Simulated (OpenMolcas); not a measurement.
**A workflow on C3H6O (SMILES OC1CC1)**

Aim: a single-point energy (singlet C3H6O, HF/ANO-L-VDZP), then the energy (singlet C3H6O, CASSCF(4,4)/ANO-L-VDZP), then a single-point energy (singlet C3H6O, CASPT2(4,4)/ANO-L-VDZP), then a single-point energy (doublet C3H6O+, CASPT2(3,4)/ANO-L-VDZP) of C3H6O. 

The calculation is run with OpenMolcas 26.06.

## Step 1: The molecule

C3H6O: 10 atoms, total charge 0, spin state singlet. As SMILES, `OC1CC1`. The coordinates come from a GFN2-xTB relaxation. This is one conformer, not always the lowest.

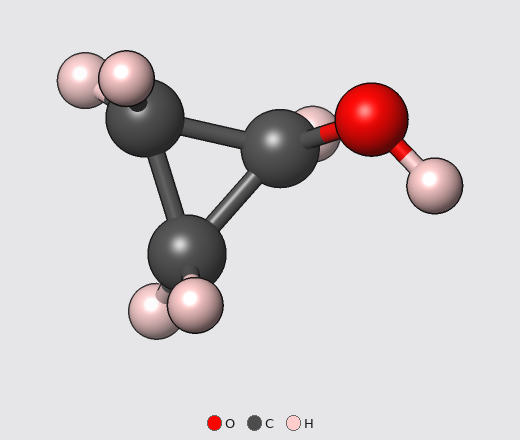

Viewed from a chosen angle; oxygen red, carbon dark grey, hydrogen pink.

## Step 2: The energy at HF/ANO-L-VDZP (RICD fitting) (run 1)

input.xyz reads:

```xyz
10

O     -0.660270     1.030910    -1.227440
C     -0.552340     0.367360    -0.008040
C      0.189050    -0.936250     0.070970
C      0.797330     0.316350     0.632410
H     -1.269720     0.551770    -1.800970
H     -1.421270     0.494290     0.635880
H     -0.168230    -1.692850     0.752400
H      0.610240    -1.325880    -0.843280
H      0.863490     0.430790     1.702910
H      1.611720     0.763500     0.085170
```

step1.inp reads:

```
&gateway
coord
input.xyz
basis
ANO-L-VDZP
group
NoSym
ricd
&seward
&scf
prorbitals
0
```

Launch:

```sh
$ export MOLCAS_MEM=1860
$ pymolcas step1.inp > step1.log
```

What it wrote:

```text
--- Start Module: gateway ---
[...]
--- Stop Module: gateway /rc=_RC_ALL_IS_WELL_ ---
--- Start Module: seward ---
[...]
      Basis functions           86
--- Stop Module: seward /rc=_RC_ALL_IS_WELL_ ---
[...]
--- Start Module: scf ---
[...]
       Convergence after  11 Iterations
[...]
::    Total SCF energy                               -191.9706746538
[...]
      Total spin, S                                     0.0000000000
[...]
      Total electronic charge=   32.000000
      Total            charge=   -0.000000
[...]
      Dipole Moment (debye):
      Origin of the operator (angstrom)=   -0.0883    0.2184   -0.1853
                   X= -7.3296E-01               Y= -1.5404E+00               Z=  4.0206E-01           Total=  1.7527E+00
      Quadrupole Moment (debye*angstrom):
[...]
--- Stop Module: scf /rc=_RC_ALL_IS_WELL_ ---
[...]
```

Wall time 4.2 s (1 thread of Arm Neoverse V2, shared host); peak memory 0.08 GiB.

## Step 3: A single-point energy at CASSCF(4,4)/ANO-L-VDZP (RICD fitting) (run 2)

input.xyz is that of step 2.

step2.inp reads:

```
&GATEWAY
Coord = input.xyz
Basis = ANO-L-VDZP
Group = NoSym
RICD
&SEWARD
&RASSCF
FileOrb = $CurrDir/step1.ScfOrb
Spin = 1
Nactel = 4 0 0
Inactive = 14
Ras2 = 4
OrbListing = Nothing
OrbAppear = Compact
```

Launch:

```sh
$ export MOLCAS_MEM=1860
$ pymolcas step2.inp > step2.log
```

What it wrote:

```text
--- Start Module: gateway ---
[...]
--- Stop Module: gateway /rc=_RC_ALL_IS_WELL_ ---
--- Start Module: seward ---
[...]
      Basis functions           86
--- Stop Module: seward /rc=_RC_ALL_IS_WELL_ ---
[...]
--- Start Module: rasscf ---
[...]
      Number of active orbitals                  4
[...]
      Spin quantum number                      0.0
[...]
      Active orbitals                            4
[...]
      Number of CSFs                            20
[...]
      Number of root(s) required                 1
[...]
      Convergence after 22 iterations
[...]
      printout of CI-coefficients larger than  0.05 for root  1
      energy=    -192.007636
      conf/sym  1111     Coeff  Weight
             1  2200   0.98903 0.97818
             8  2002  -0.08691 0.00755
            10  udud   0.09021 0.00814
            12  0220  -0.05519 0.00305
      Natural orbitals and occupation numbers for root  1
      sym 1:   1.982633   1.973488   0.017514   0.026364
      ************************************************************************************************************************
      *                                                    Final results                                                     *
[...]
::    RASSCF root number  1 Total energy:   -192.00763594
[...]
      Total electronic charge=   32.000000
      Total            charge=   -0.000000
[...]
      Dipole Moment (debye):
      Origin of the operator (angstrom)=   -0.0883    0.2184   -0.1853
                   X= -7.2339E-01               Y= -1.5735E+00               Z=  4.1151E-01           Total=  1.7800E+00
      Quadrupole Moment (debye*angstrom):
[...]
--- Stop Module: rasscf /rc=_RC_ALL_IS_WELL_ ---
[...]
```

Wall time 6.6 s (1 thread of Arm Neoverse V2, shared host); peak memory 0.08 GiB.

Run 3 isn't shown in full; the table further down has it.

## Step 4: The doublet cation: a single-point energy at CASPT2(3,4)/ANO-L-VDZP (RICD fitting, ipea shift 0.25 Eh, pt2 variant SS) (run 4)

step4.inp reads:

```
* C3H6O CASPT2

&GATEWAY
 Coord
 10
 angstrom
 O       -0.660270       1.030910      -1.227440
 C       -0.552340       0.367360      -0.008040
 C        0.189050      -0.936250       0.070970
 C        0.797330       0.316350       0.632410
 H       -1.269720       0.551770      -1.800970
 H       -1.421270       0.494290       0.635880
 H       -0.168230      -1.692850       0.752400
 H        0.610240      -1.325880      -0.843280
 H        0.863490       0.430790       1.702910
 H        1.611720       0.763500       0.085170
 Basis
 ANO-L-VDZP
 Group
 NoSym
 RICD

&SEWARD

&RASSCF
 FileOrb
 $CurrDir/step2.RasOrb
 Spin
 2
 Nactel
 3 0 0
 Inactive
 14
 Ras2
 4
 OrbListing
 Nothing
 OrbAppear
 Compact

&CASPT2
 Imaginary
 0.2
```

Launch:

```sh
$ export MOLCAS_MEM=1860
$ pymolcas step4.inp > step4.log
```

What it wrote:

```text
--- Start Module: gateway ---
[...]
--- Stop Module: gateway /rc=_RC_ALL_IS_WELL_ ---
[...]
      Basis functions           86
[...]
--- Start Module: rasscf ---
[...]
      Number of active orbitals                  4
[...]
      Spin quantum number                      0.5
[...]
      Active orbitals                            4
[...]
      Number of CSFs                            20
[...]
      Number of root(s) required                 1
[...]
      Convergence after 38 iterations
[...]
      printout of CI-coefficients larger than  0.05 for root  1
      energy=    -191.632780
      conf/sym  1111     Coeff  Weight
             1  2u00  -0.99215 0.98436
            18  0u02  -0.10315 0.01064
      Natural orbitals and occupation numbers for root  1
      sym 1:   1.971775   1.000043   0.003306   0.024875
      ************************************************************************************************************************
      *                                                    Final results                                                     *
[...]
::    RASSCF root number  1 Total energy:   -191.63277966
[...]
      Total electronic charge=   31.000000
      Total            charge=    1.000000
[...]
      Dipole Moment (debye):
      Origin of the operator (angstrom)=   -0.0883    0.2184   -0.1853
                   X= -5.3955E-01               Y= -2.6410E+00               Z=  1.2895E+00           Total=  2.9881E+00
      Center of Charge (angstrom)
[...]
--- Stop Module: rasscf /rc=_RC_ALL_IS_WELL_ ---
[...]
--- Start Module: caspt2 ---
[...]
      E2 (Variational):          -0.5619991031
      Total energy:            -192.1947787604
[...]
      Reference weight:           0.84602
[...]
::    CASPT2 Root  1     Total energy:   -192.19477876
[...]
--- Stop Module: caspt2 /rc=_RC_ALL_IS_WELL_ ---
[...]
```

Run time: 10 s. Hardware: 1 thread of Arm Neoverse V2, shared host; peak memory 0.08 GiB.

## Step 5: Overview of the runs

```csv
run,level,active rule,inactive,partner,energy (Eh),dipole moment (D) of the reference,wall time
1,HF/ANO-L-VDZP (RICD fitting),–,–,base,-191.970675,1.75,4.2 s
2,"CASSCF(4,4)/ANO-L-VDZP (RICD fitting)",frontier window,14,base,-192.007636,1.78,6.6 s
3,"CASPT2(4,4)/ANO-L-VDZP (RICD fitting, ipea shift 0.25 Eh, pt2 variant SS)",frontier window,14,base,-192.575132,1.78,5.4 s
4,"CASPT2(3,4)/ANO-L-VDZP (RICD fitting, ipea shift 0.25 Eh, pt2 variant SS)",frontier window,14,cation,–,–,10 s
```

## Step 6: Summary of results

```
                                                     quantity          value
                  run 3, CASPT2(4,4)/ANO-L-VDZP: total energy  -192.57513 Eh
run 3, CASPT2(4,4)/ANO-L-VDZP: dipole moment (CASSCF density)         1.78 D
```

What this shows: Below the HF energy at the same shape and in the same basis (ANO-L-VDZP): CASSCF(4,4) -37.0 mEh; CASPT2(4,4) -604.5 mEh. Active-space methods hold only the correlation inside their space unless a perturbation or CI step follows. All runs together took 26 s, the longest 10 s. 1 of the 4 runs ended normally but are set aside, since settings or state are in doubt.
